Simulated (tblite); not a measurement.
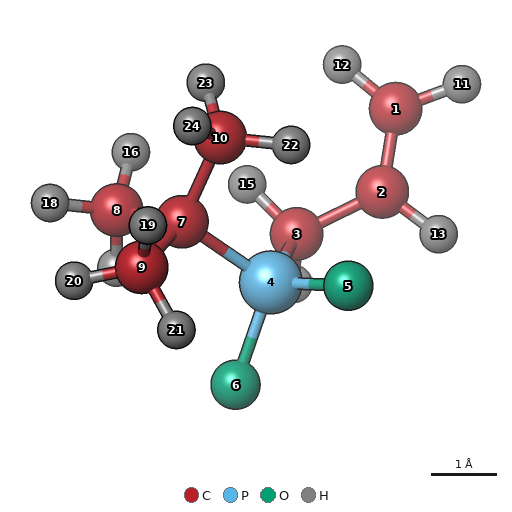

Starting structure of C₇H₁₄O₂P (charge −1). A ball-and-stick model, seen from a free direction.

Level of theory: GFN2-xTB geometry optimisation, gas phase (tblite).

```xyz
24

C     3.3094    0.3814   -0.4125
C     2.6215   -0.2070    0.5582
C     1.4283   -1.0532    0.3443
P    -0.0378   -0.3834    1.1928
O     0.3135    0.7305    2.1594
O    -0.7813   -1.6364    2.0633
C    -1.1979    0.1473   -0.0884
C    -1.2783   -0.9466   -1.1002
C    -2.5667    0.4271    0.4730
C    -0.6425    1.4448   -0.6439
H     4.1821    0.9844   -0.1441
H     3.0073    0.2947   -1.4592
H     2.9624   -0.0848    1.6078
H     1.6118   -2.0841    0.6957
H     1.2315   -1.1144   -0.7500
H    -0.4928   -0.8327   -1.8598
H    -1.1655   -1.9314   -0.5969
H    -2.2650   -0.9490   -1.6233
H    -2.8243    1.5011    0.2846
H    -3.2651   -0.2687   -0.0105
H    -2.5628    0.2426    1.5827
H     0.0846    1.8716    0.0762
H    -0.1788    1.3335   -1.6229
H    -1.5050    2.1524   -0.7187
```

### What does the optimiser find from here?

The atom that moves furthest after the best rigid fit is H11 (1.16 Å). By element the largest moves are H 1.16 Å, O 0.65 Å, C 0.64 Å, P 0.39 Å. Among the contacts that change: P4–O6 1.697 → 1.491 Å, P4–C7 1.808 → 1.890 Å, C3–P4 1.822 → 1.896 Å, C2–H13 1.110 → 1.083 Å. Among the angles between lasting bonds that change: O5–P4–O6 108.5° → 119.1°, P4–C3–H14 109.2° → 98.6°, P4–C7–C9 111.9° → 102.4°. Among other motions, groups turn about C7–C9 by about 55°, C3–P4 by about 50°, C7–C10 by about 35°. Over 192 geometry steps the energy falls by 1.719 eV. The run took 7.2 s on 1 thread of Intel(R) Xeon(R) Processor @ 2.50GHz (shared host).

Step by step:

| step | E − E(0), eV |
| --- | --- |
| 0 | 0.0000 |
| 1 | -1.1262 |
| 2 | -1.1731 |
| 3 | -1.2207 |
| 4 | -1.2697 |
| 5 | -1.2889 |
| 6 | -1.3088 |
| 7 | -1.3258 |
| 8 | -1.3373 |
| 9 | -1.3432 |
| 10 | -1.3477 |
| 20 | -1.4042 |
| 29 | -1.4856 |
| 39 | -1.5393 |
| 48 | -1.5747 |
| 58 | -1.6186 |
| 67 | -1.6451 |
| 77 | -1.6759 |
| 87 | -1.6887 |
| 96 | -1.6910 |
| 106 | -1.6954 |
| 115 | -1.6988 |
| 125 | -1.7016 |
| 135 | -1.7035 |
| 144 | -1.7054 |
| 154 | -1.7101 |
| 163 | -1.7140 |
| 173 | -1.7163 |
| 182 | -1.7184 |
| 192 | -1.7191 |

Final geometry:

```xyz
24

C     2.9240    0.1761   -0.8849
C     2.3476   -0.0214    0.2924
C     1.4883   -1.1595    0.6404
P    -0.1993   -0.6936    1.3694
O     0.0180    0.2622    2.4915
O    -0.9037   -1.9796    1.6374
C    -1.0734    0.1996   -0.0484
C    -1.0716   -0.6475   -1.3094
C    -2.4909    0.3515    0.4851
C    -0.4642    1.5696   -0.2902
H     3.5182    1.0524   -1.0969
H     2.8091   -0.5240   -1.6995
H     2.4766    0.7020    1.0880
H     1.8976   -1.6942    1.5054
H     1.3714   -1.8664   -0.1812
H    -0.0841   -0.6542   -1.7681
H    -1.3434   -1.6697   -1.0530
H    -1.7891   -0.2644   -2.0403
H    -3.1342    0.9026   -0.2073
H    -2.9169   -0.6333    0.6659
H    -2.4556    0.8782    1.4380
H    -0.3500    2.0796    0.6639
H     0.5179    1.4806   -0.7496
H    -1.1038    2.1731   -0.9410
```

The end point in the same view:

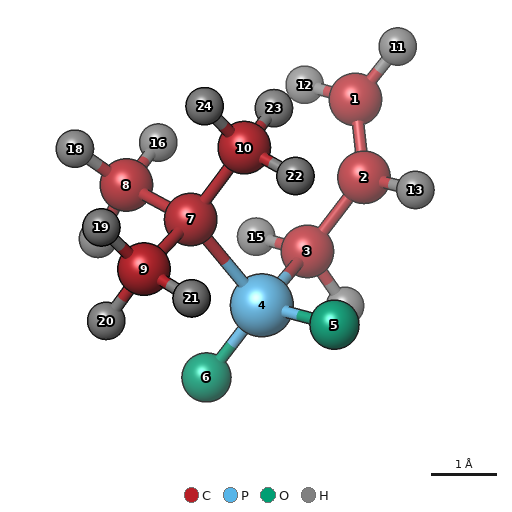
